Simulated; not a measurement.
ClFH$_{4}$Si$_{3}$ (SMILES F[Si][SiH2][SiH2]Cl)

```
atom    x (Å)    y (Å)    z (Å)
  Cl   3.1446  -1.0861   0.4549
   F  -0.7416  -0.3388   1.7374
  Si  -0.8983  -1.7908   1.0023
  Si  -0.0690  -1.0074  -1.1700
  Si   1.9571   0.1209  -0.7964
   H  -1.0213  -0.0189  -1.7683
   H   0.1367  -2.1013  -2.1651
   H   1.7372   1.3995  -0.0740
   H   2.7644   0.3935  -2.0147
```

Geometry: B3LYP/6-31G*.

All numbers below come from isolated molecule in a Gaussian basis; Kohn-Sham density functional theory, functional PBE0.

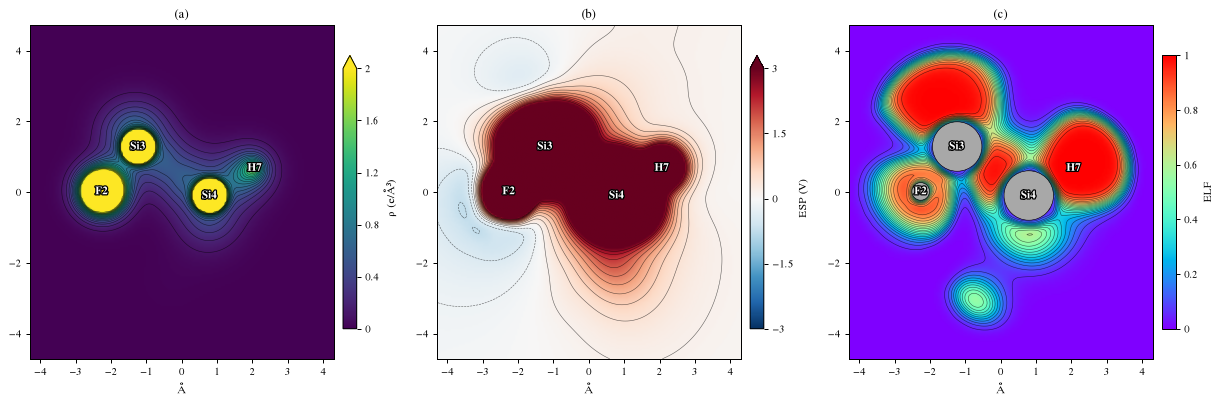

Figure 1. (a) electron density; (b) electrostatic potential; (c) ELF on the plane of atoms F2, Si3 and Si4. Grey discs cover the atomic cores in the ELF map.

**Describe what can be read from this map.**

- The plane passes through F, Si and H nuclei.
- Si–F (1.64 Å): ρ is about 1.1 e/Å³ halfway; the ELF peaks at about 0.85 in the valence shell of F, 0.6 Å from its nucleus, and is about 0.45 at the midpoint.
- Si–H (1.49 Å): the density is about 0.78 e/Å³ at the midpoint; the ELF climbs to about 1 towards the hydrogen, as it does in any bond to H.
- Si–Si (2.45 Å): ρ is about 0.56 e/Å³ halfway; the ELF peaks at about 1 between the atoms: a shared electron pair.
- The ELF also peaks beside F2 and Si3, away from the bonds: lone-pair regions.
- In this plane, outside the dense part of the molecule, the potential is most negative (−0.7 V) near F2.

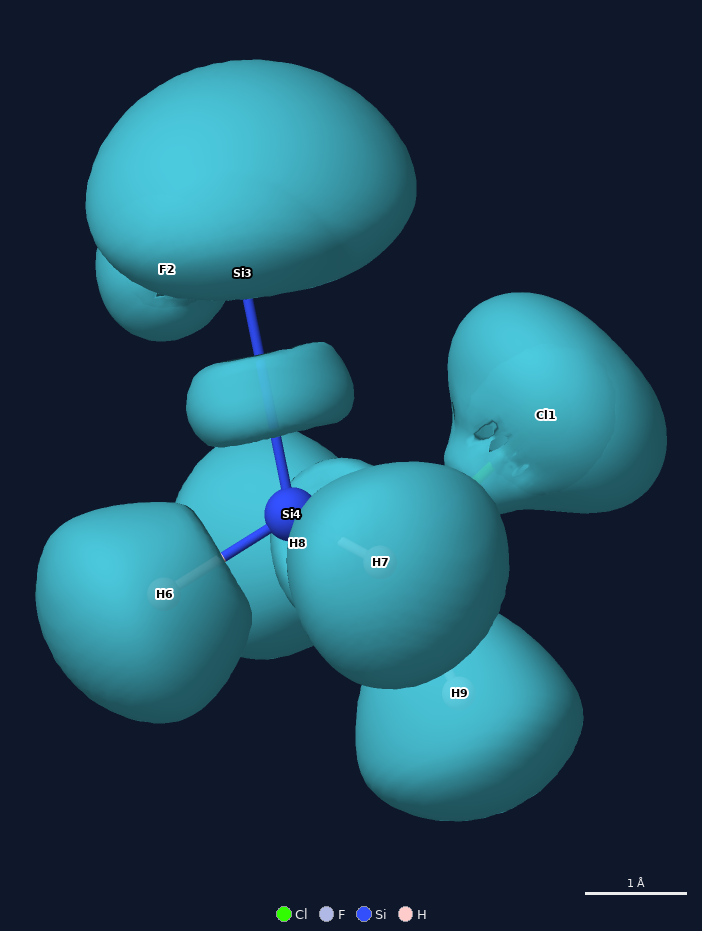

Figure 2. Isosurface of the electron localisation function at 0.8 (cyan), seen at an oblique angle. Core shells and regions of very low density are left out.

**Describe the localisation domains.**

The surface consists of two regions between bonded Si–Si atoms (shared pairs), four regions around hydrogen nuclei, one region on Cl in which the atom's valence shell and bonds are merged, one lobe on Si, pointing away from the bonds (lone pairs) and one region wrapped around F (its lone pairs, merged into a ring or cap). Profiles from the grid: Si–Cl (2.11 Å): the ELF peaks at about 0.85 between the atoms; a shared but strongly polarised pair.

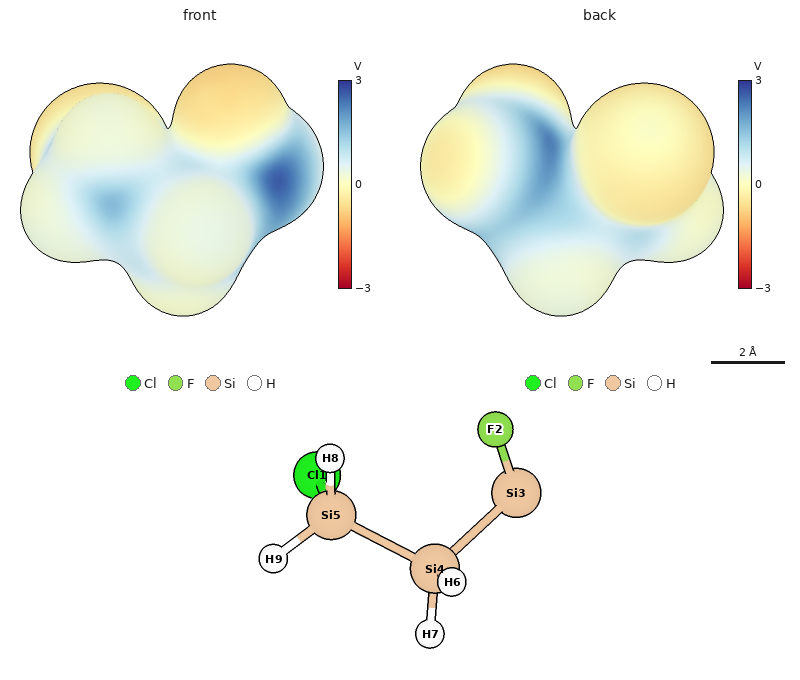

Figure 3. The molecular electrostatic potential painted on the density surface at 0.002 e/bohr³, seen from the front and from behind; the colour scale runs from red (negative) to blue (positive). The bare structure is drawn below in the same view.

**Describe the electrostatic potential map.**

The most negative region (about −0.7 V) lies over F2, the most positive (about +2.4 V) over Si3.

**What dipole moment does the calculation give?**

Its dipole moment is 1.83 D.

Time and hardware: the run behind this (9 atoms in its input) took 13 s on one thread of Intel Xeon 6975P-C (Granite Rapids). Command: `dft run input.yaml --threads 1 --pin off --max-ram 2610MiB --events-out events.jsonl --progress --plain --runs-dir runs`. The host was shared, so the time is rough. The program was a development build.
